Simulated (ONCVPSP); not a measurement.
# Pseudopotential generation for Zr: ONCV, PBE

Task: generate the file, and judge it by its errors in other configurations, its logarithmic derivatives, its ghosts and its cutoff.

Program: ONCVPSP 4.0.1.1 (patched build). Reference atom: PBE, scalar-relativistic, spherical and spin-unpolarised. All values are calculated.

## 1. Starting point

Typed settings, in words:

- element: zirconium (Zr, Z = 40)
- type: optimised norm-conserving Vanderbilt (ONCV)
- frozen core: [Ar] 3d10 4s2
- valence charge: 10
- reference configuration: 4p6 4d2 5s2
- partial waves: 5s: rc 2.85 bohr, ncon 4, nbas 8, qcut 2.2 1/bohr, 2 projectors, debl 3.5 Ha; 4p: rc 1.45 bohr, ncon 4, nbas 8, qcut 6.3 1/bohr, 2 projectors, debl 2.1 Ha; 4d: rc 2.40 bohr, ncon 3, nbas 8, qcut 6.2 1/bohr, 2 projectors, debl 0.4 Ha
- local potential: polynomial inside 1.15 bohr (lpopt 3, dvloc0 0 Ha)
- core correction: Teter function, fcfact 4.5, rcfact 1.1

## 2. Generating the potential

Zr.dat

```
# ATOM AND REFERENCE CONFIGURATION
# atsym  z   nc   nv     iexc    psfile
  Zr 40.00    7    3        4      upf
#
#   n    l    f
    1    0    2.00
    2    0    2.00
    2    1    6.00
    3    0    2.00
    3    1    6.00
    3    2   10.00
    4    0    2.00
    4    1    6.00
    4    2    2.00
    5    0    2.00
#
# PSEUDOPOTENTIAL AND OPTIMIZATION
# lmax
    2
#
#   l,   rc,      ep,       ncon, nbas, qcut
    0    2.85    0.00    4    8    2.20
    1    1.45    0.00    4    8    6.30
    2    2.40    0.00    3    8    6.20
#
# LOCAL POTENTIAL
# lloc, lpopt,  rc(5),   dvloc0
    4    3    1.15    0.00
#
# VANDERBILT-KLEINMAN-BYLANDER PROJECTORs
# l, nproj, debl
    0    2    3.50
    1    2    2.10
    2    2    0.40
#
# MODEL CORE CHARGE
# icmod, fcfact, rcfact
    3    4.50    1.10
#
# LOG DERIVATIVE ANALYSIS
# epsh1, epsh2, depsh
   -3.00    5.00    0.02
#
# OUTPUT GRID
# rlmax, drl
    6.00    0.01
#
# TEST CONFIGURATIONS
# ncnf
    4
# nvcnf
#   n    l    f
    3
    4    1    6.00
    4    2    2.00
    5    0    1.00
#
    3
    4    1    6.00
    4    2    2.00
    5    0    0.00
#
    3
    4    1    6.00
    4    2    1.00
    5    0    0.00
#
    3
    4    1    6.00
    4    2    3.00
    5    0    1.00
#
```

Launch:

```bash
oncvpsp.x < Zr.dat > Zr.out
```

The output, Zr.out (without the consistency checks and plot data):

```text
ONCVPSP  (Optimized Norm-Conservinng Vanderbilt PSeudopotential)
scalar-relativistic version 4.0.1.1, modified

#   n    l    f        energy (Ha)
    1    0    2.00    -6.5506183E+02
    2    0    2.00    -9.0765108E+01
    2    1    6.00    -8.0938731E+01
    3    0    2.00    -1.4875042E+01
    3    1    6.00    -1.1673703E+01
    3    2   10.00    -6.4203814E+00
    4    0    2.00    -2.0030206E+00
    4    1    6.00    -1.1929449E+00
    4    2    2.00    -1.3226204E-01
    5    0    2.00    -1.6314901E-01

Reference configufation results
  iterations    22
  all-electron total energy (Ha)   -3.59853098D+03

Begin loop to  construct optimized pseudo wave functions
and semi-local pseudopoentials for all angular momenta

   Wellstate for l =  0  n =  8
     eigenvalue =   3.3369
     asymptotic potential =   3.8369
     half-point radius =  4.7603

Calculating optimized projector #   1

 for l=   0

    Fraction of norm inside rc  0.269097
    Optimizing pswf for qcut=   2.20 a_B^-1,  ecut=   2.41 Ha
    Residual kinetic energy error=  4.45D-04 Ha

    Energy error per electron        Cutoff
         Ha          eV             Ha
         0.01000     0.27211        1.28
         0.00100     0.02721        2.20
         0.00010     0.00272        4.57
         0.00001     0.00027       13.11

Calculating optimized projector #   2

 for l=   0

    Fraction of norm inside rc  0.177731
    Optimizing pswf for qcut=   2.20 a_B^-1,  ecut=   2.41 Ha
    Residual kinetic energy error=  4.32D-01 Ha

    Energy error per electron        Cutoff
         Ha          eV             Ha
         0.01000     0.27211       18.79
         0.00100     0.02721       27.59
         0.00010     0.00272       31.10
         0.00001     0.00027       40.25

   Wellstate for l =  1  n =  5
     eigenvalue =   0.9071
     asymptotic potential =   1.4071
     half-point radius =  2.5301

Calculating optimized projector #   1

 for l=   1

    Fraction of norm inside rc  0.617676
    Optimizing pswf for qcut=   6.30 a_B^-1,  ecut=  19.87 Ha
    Residual kinetic energy error=  8.60D-04 Ha

    Energy error per electron        Cutoff
         Ha          eV             Ha
         0.01000     0.27211        7.85
         0.00100     0.02721       19.59
         0.00010     0.00272       82.63
         0.00001     0.00027      100.90

Calculating optimized projector #   2

 for l=   1

    Fraction of norm inside rc  0.138852
    Optimizing pswf for qcut=   6.30 a_B^-1,  ecut=  19.87 Ha
    Residual kinetic energy error=  8.40D-04 Ha

    Energy error per electron        Cutoff
         Ha          eV             Ha
         0.01000     0.27211        7.92
         0.00100     0.02721       19.37
         0.00010     0.00272       38.50
         0.00001     0.00027       86.41

   Wellstate for l =  2  n =  5
     eigenvalue =   0.2677
     asymptotic potential =   0.7677
     half-point radius =  6.9379

Calculating optimized projector #   1

 for l=   2

    Fraction of norm inside rc  0.627659
    Optimizing pswf for qcut=   6.20 a_B^-1,  ecut=  19.22 Ha
    Residual kinetic energy error=  2.08D-07 Ha

    Energy error per electron        Cutoff
         Ha          eV             Ha
         0.01000     0.27211        9.21
         0.00100     0.02721       12.25
         0.00010     0.00272       14.62
         0.00001     0.00027       16.41

Calculating optimized projector #   2

 for l=   2

    Fraction of norm inside rc  0.154283
    Optimizing pswf for qcut=   6.20 a_B^-1,  ecut=  19.22 Ha
    Residual kinetic energy error=  1.75D-07 Ha

    Energy error per electron        Cutoff
         Ha          eV             Ha
         0.01000     0.27211        8.42
         0.00100     0.02721       11.70
         0.00010     0.00272       14.32
         0.00001     0.00027       16.32

Construct Vanderbilt / Kleinmman-Bylander projectors

B matrix Hermiticity error, ll=   0
   1   2    8.9726E-05

  Orthonormal projector coefficients  9.1099E+00  1.1361E+00

B matrix Hermiticity error, ll=   1
   1   2    2.8249E-04

  Orthonormal projector coefficients  6.8282E+00  1.5175E+00

B matrix Hermiticity error, ll=   2
   1   2    2.1055E-05

  Orthonormal projector coefficients  2.4899E+00 -7.3454E-01

Model core correction analysis
  based on d2Exc/dn_idn_j

d2excae - all-electron derivatives

   -2.888208D-02   -1.630839D-02   -2.689675D-03
   -1.630843D-02   -1.900749D-02   -1.276904D-02
   -2.689091D-03   -1.276576D-02   -2.559398D-02

d2excps - pseudofunction derivatives with no core correction

   -3.735947D-02   -1.912324D-02   -2.756816D-03
   -1.912353D-02   -2.084527D-02   -1.362571D-02
   -2.756231D-03   -1.362231D-02   -2.581108D-02

rms 2nd derivative error    3.207899E-03

rmatch, rhocmatch    0.9404    5.2504

Teter function model core charge with specified parameters

d2excps - pseudofunction derivatives with core correction

   -3.468532D-02   -1.881053D-02   -2.757086D-03
   -1.881086D-02   -2.088294D-02   -1.363280D-02
   -2.756510D-03   -1.362940D-02   -2.581155D-02

rms 2nd derivative error    2.386680E-03

Pseudoatom total energy  -30.232903

Diagnostic tests using Vanderbilt-Kleinman-Bylander pseudopotentials
  1 or more projectors used as specified by nproj input data

   l    rcore       rmatch      e in        delta e   norm test  slope test

   0   2.8611738   2.9480452  -0.1631490  -0.0000002   1.0000138   1.0000063
   0   2.8611738   2.9480452   3.3368510   0.0000447   1.0001530   1.0001530

   1   1.4553666   1.4995547  -1.1929449  -0.0000116   1.0000986   1.0001239
   1   1.4553666   1.4995547   0.9070551   0.0000022   1.0003169   1.0003169

   2   2.4054858   2.4785216  -0.1322620  -0.0000045   1.0000375   1.0000132
   2   2.4054858   2.4785216   0.2677380  -0.0000022   1.0001014   1.0001014

 Testing for bound ghosts
   n   l    E NL Schr. Eq   E Basis Diag.   E Cutoff

       0                       -1.131618     31.77  WARNING - GHOST(-)
   1   0       -0.163149       -0.160444     31.77

   2   1       -1.192956       -1.192310    142.67

   3   2       -0.132266       -0.130496     59.50

 Testing for highly-localized positive-energy ghosts
       l    <radius>/rc     E Basis Diag.   E Cutoff

Test configuration 0

   n   l     f        eae           eps        diff
   1   0  2.0000 -655.06182565
   2   0  2.0000  -90.76510844
   2   1  6.0000  -80.93873135
   3   0  2.0000  -14.87504184
   3   1  6.0000  -11.67370344
   3   2 10.0000   -6.42038136
   4   0  2.0000   -2.00302059
   4   1  6.0000   -1.19294487   -1.19295648   -1.16D-05
   4   2  2.0000   -0.13226204   -0.13226650   -4.46D-06
   5   0  2.0000   -0.16314901   -0.16314917   -1.53D-07

    Total energies and differences
      AE_ref= -3.59853098D+03  AE_tst= -3.59853098D+03  dif=  0.00D+00
      PS_ref= -3.02329028D+01  PS_tst= -3.02329028D+01  dif=  0.00D+00
      PSP excitation error=  0.00D+00

Test configuration 1

   n   l     f        eae           eps        diff
   1   0  2.0000 -655.30965741
   2   0  2.0000  -91.01055422
   2   1  6.0000  -81.18433961
   3   0  2.0000  -15.12067150
   3   1  6.0000  -11.91930684
   3   2 10.0000   -6.66581313
   4   0  2.0000   -2.24831199
   4   1  6.0000   -1.43842228   -1.43569508    2.73D-03
   4   2  2.0000   -0.36685036   -0.36583862    1.01D-03
   5   0  1.0000   -0.36546398   -0.36563570   -1.72D-04

    Total energies and differences
      AE_ref= -3.59853098D+03  AE_tst= -3.59826868D+03  dif=  2.62D-01
      PS_ref= -3.02329028D+01  PS_tst= -2.99704697D+01  dif=  2.62D-01
      PSP excitation error= -1.37D-04

Test configuration 2

   n   l     f        eae           eps        diff
   1   0  2.0000 -655.60251622
   2   0  2.0000  -91.30033187
   2   1  6.0000  -81.47432123
   3   0  2.0000  -15.41027674
   3   1  6.0000  -12.20886567
   3   2 10.0000   -6.95516886
   4   0  2.0000   -2.53524430
   4   1  6.0000   -1.72426830   -1.71695258    7.32D-03
   4   2  2.0000   -0.63575278   -0.63243072    3.32D-03

    Total energies and differences
      AE_ref= -3.59853098D+03  AE_tst= -3.59779313D+03  dif=  7.38D-01
      PS_ref= -3.02329028D+01  PS_tst= -2.94948418D+01  dif=  7.38D-01
      PSP excitation error= -2.16D-04

Test configuration 3

   n   l     f        eae           eps        diff
   1   0  2.0000 -656.08533336
   2   0  2.0000  -91.79080617
   2   1  6.0000  -81.96427541
   3   0  2.0000  -15.89506819
   3   1  6.0000  -12.69360910
   3   2 10.0000   -7.44067902
   4   0  2.0000   -2.99690707
   4   1  6.0000   -2.17450472   -2.16542636    9.08D-03
   4   2  1.0000   -1.03641332   -1.02996671    6.45D-03

    Total energies and differences
      AE_ref= -3.59853098D+03  AE_tst= -3.59696163D+03  dif=  1.57D+00
      PS_ref= -3.02329028D+01  PS_tst= -2.86681281D+01  dif=  1.56D+00
      PSP excitation error=  4.57D-03

Test configuration 4

   n   l     f        eae           eps        diff
   1   0  2.0000 -654.98563313
   2   0  2.0000  -90.68225875
   2   1  6.0000  -80.85637622
   3   0  2.0000  -14.79357508
   3   1  6.0000  -11.59219833
   3   2 10.0000   -6.33835952
   4   0  2.0000   -1.92644825
   4   1  6.0000   -1.12126684   -1.11797053    3.30D-03
   4   2  3.0000   -0.08576146   -0.08522184    5.40D-04
   5   0  1.0000   -0.14121299   -0.14220464   -9.92D-04

    Total energies and differences
      AE_ref= -3.59853098D+03  AE_tst= -3.59848706D+03  dif=  4.39D-02
      PS_ref= -3.02329028D+01  PS_tst= -3.01880285D+01  dif=  4.49D-02
      PSP excitation error= -9.59D-04
```

Run time: 3.8 s. Hardware: 1 thread of Neoverse-V2, shared host.

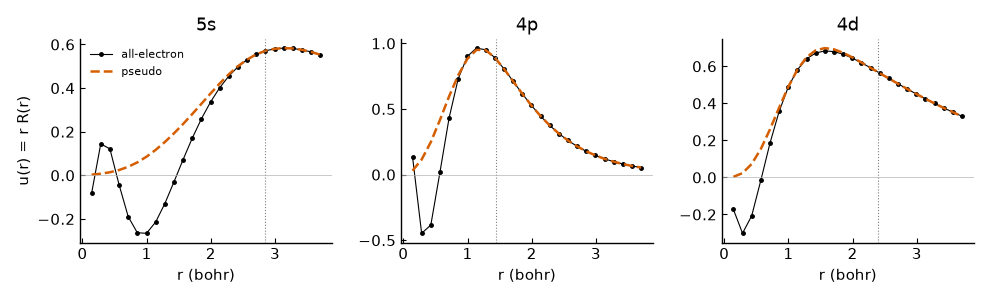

All-electron and pseudo partial waves (5s, 4p, 4d), with the matching radii dotted. The curves join 26 sampled radii, too few to resolve the innermost nodes.

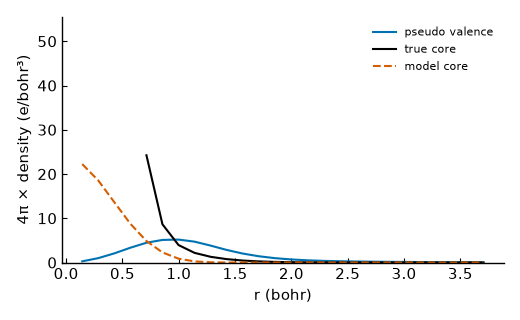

Valence density, true core and model core. The true core is left out near the nucleus, where the program caps it.

## 3. Transferability, from the output's test configurations

The tests as a table, with energies relative to 4p6 4d2 5s2.

```tsv
valence configuration	charge	ΔE all-electron (eV)	error AE − PS (meV)
4p6 4d2 5s1	+1	7.137	-3.7
4p6 4d2 5s0	+2	20.078	-5.9
4p6 4d1 5s0	+3	42.704	+124
4p6 4d3 5s1	0	1.195	-26
```

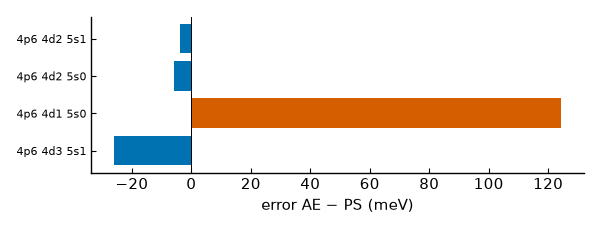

Error of the potential in each test configuration.

## 4. Logarithmic derivatives

Taken from the files of the generation run. The phase is arctan(r·R′/R) of the radial function R, unwrapped, with energies in Ha. A pole is an energy at which the radial function vanishes at the test radius. The pseudo phase is shifted by a multiple of π to meet the all-electron one at the reference energy. Levels narrower than the energy grid can be missing from the poles. The last column is the largest difference on the grid between −0.5 and +0.5 Ha.

| channel | radius (bohr) | reference (Ha) | poles AE | poles PS | window around the reference with phases within 0.05 rad (Ha) | largest difference near zero (rad) |
| --- | --- | --- | --- | --- | --- | --- |
| s | 2.90 | -0.16 | -1.99, 1.01, 4.87 | -1.12, 0.96, 4.06 | -1.1 to 2.0 | 0.004 |
| p | 1.47 | -1.19 | 1.08 | 1.08 | the whole range | 0.000 |
| d | 2.43 | -0.13 | 0.35, 4.00 | 0.35, 4.10 | the whole range | 0.000 |

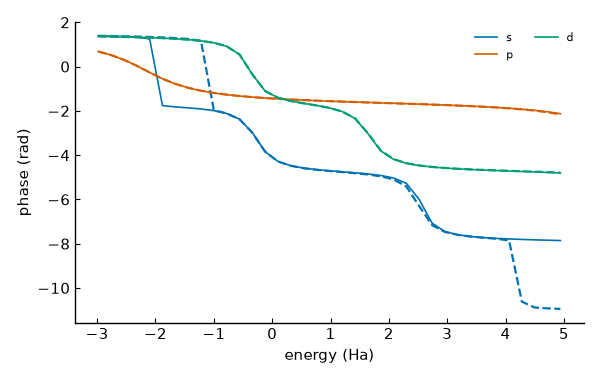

All-electron (solid) and pseudo (dashed) phases against energy.

## 5. Plane-wave cutoff and ghosts

From the same output: the cutoffs (Ha) at which the residual kinetic energy of the hardest occupied pseudo-wave falls to 1 and 0.1 mHa per electron are 20 Ha and 83 Ha.

The program's own ghost test: GHOST(-) flagged for s at -30.8 eV; no localised positive-energy state flagged.

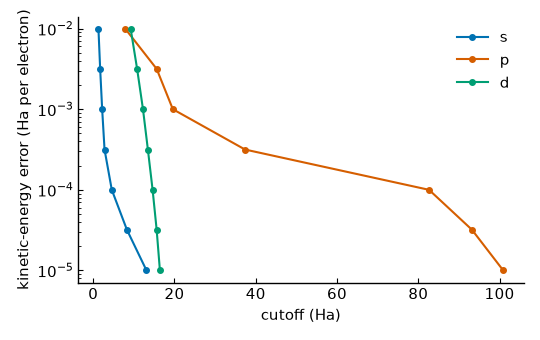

Convergence profile of the first projector's wave in each channel.

## 6. Outcome

| quantity | value |
| --- | --- |
| cutoffs for 1 and 0.1 mHa per electron, occupied waves | 20 Ha and 83 Ha |
| bound ghosts | s at -30.79 eV |
| GHOST(+) flags | none at low energy |
| largest test error (AE − PS) | +124 meV, for 4p6 4d1 5s0 |
| largest phase difference near zero energy, channels read | 0.004 rad |
| rms error of d²Exc/dn², without and with the model core | 3.21 and 2.39 mHa |

In words: A bound ghost (s) makes it unfit for use: electrons can fall into a state that the atom doesn't have. The worst unpolarised test, 4p6 4d1 5s0, is off by 124 meV on 42.7 eV; by total energies transferability rates as fair for so large an energy. It counts as of middling hardness, with 20 Ha needed at the looser tolerance. The tighter tolerance needs 83 Ha, and converged work needs a cutoff nearer that. At the looser tolerance the 4p wave is the slowest; 4d needs 12 Ha. Near zero energy the phases of the channels with partial waves agree within 0.004 rad. These are tests on the free atom; a crystal test is still owed.
